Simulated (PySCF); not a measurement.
# C₅H₆BNS: what the fields show

```yaml
atoms:
  - { symbol: C, position_ang: [-1.7635, 0.9053, -0.2788] }
  - { symbol: C, position_ang: [-0.6384, -0.0888, -0.3148] }
  - { symbol: C, position_ang: [-0.8858, -1.4390, -0.5021] }
  - { symbol: N, position_ang: [0.1394, -2.2857, -0.5288] }
  - { symbol: B, position_ang: [1.3563, -1.8164, -0.3764] }
  - { symbol: C, position_ang: [1.8176, -0.4423, -0.1696] }
  - { symbol: S, position_ang: [3.4407, 0.2238, 0.0406] }
  - { symbol: C, position_ang: [0.6819, 0.3664, -0.1566] }
  - { symbol: H, position_ang: [-1.7554, 1.4605, 0.6582] }
  - { symbol: H, position_ang: [-1.6684, 1.6213, -1.0944] }
  - { symbol: H, position_ang: [-2.7203, 0.3996, -0.3734] }
  - { symbol: H, position_ang: [-1.8862, -1.8336, -0.6280] }
  - { symbol: H, position_ang: [3.0599, 1.4967, 0.1720] }
  - { symbol: H, position_ang: [0.8215, 1.4318, -0.0122] }
```

Geometry: GFN2-xTB.

Theory: PySCF, PBE0/pcSseg-1, SCF density, gas phase, non-relativistic.

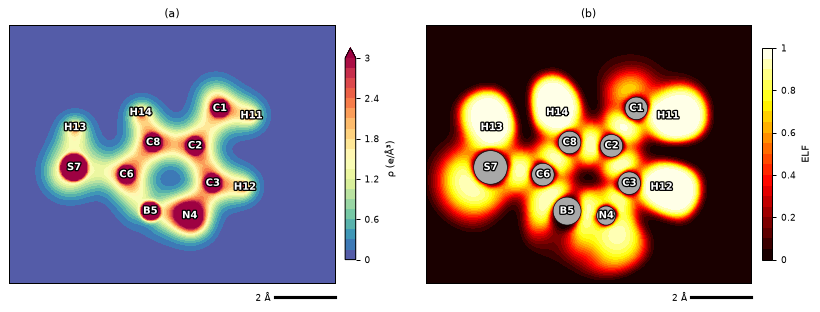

Figure 1. (a) electron density; (b) ELF on the plane of atoms C2, C3 and N4. Grey discs cover the atomic cores in the ELF map.

Q: Read the bonding off the picture.

A: The section cuts through C, N, B, S and H sites.
B–N (1.31 Å): the density is about 2.4 e/Å³ at the midpoint; the ELF peaks at about 0.90 between the atoms: a short, strongly polar bond.
C–N (1.33 Å): ρ is about 2.4 e/Å³ halfway; the ELF peaks at about 0.90 between the atoms; a covalent bond.
C–C (1.39 Å): ρ at the midpoint is about 2.1 e/Å³; the ELF peaks at about 0.95 between the atoms; a covalent bond.
C–B (1.46 Å): ρ is about 1.5 e/Å³ halfway; the ELF peaks at about 0.95 between the atoms: localised, covalent bonding.
C–S (1.77 Å): the density is about 1.3 e/Å³ at the midpoint; the ELF peaks at about 0.95 between the atoms (localised, covalent bonding).
The ELF also peaks beside N4 and S7, away from the bonds: lone-pair regions.

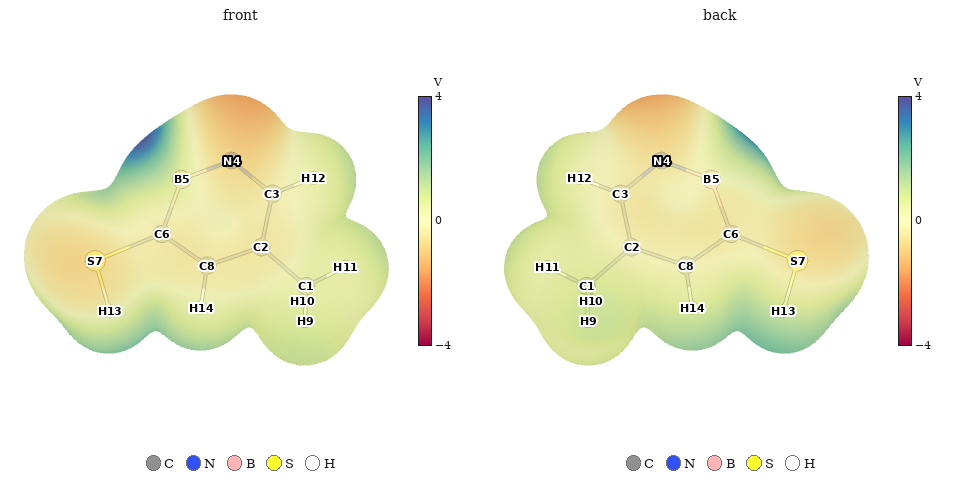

Figure 2. The molecular electrostatic potential painted on the density surface at 0.004 e/bohr³, seen from the front and from behind; the colour scale runs from red (negative) to blue (positive).

Q: Which sites attract a positive test charge, and which a negative one?

A: A positive charge is drawn to the negative regions and a negative charge to the positive ones. The most negative region (about −1.6 V) lies over N4, the most positive (about +3.4 V) over B5. N4 is a likely acceptor of a hydrogen bond.

Run time: the PBE0/pcSseg-1 NMR shielding run behind this (14 atoms in its input) needed 26 s on one thread of Arm Neoverse V2, with a peak memory of 0.79 GiB. The host was shared, so the time is rough.
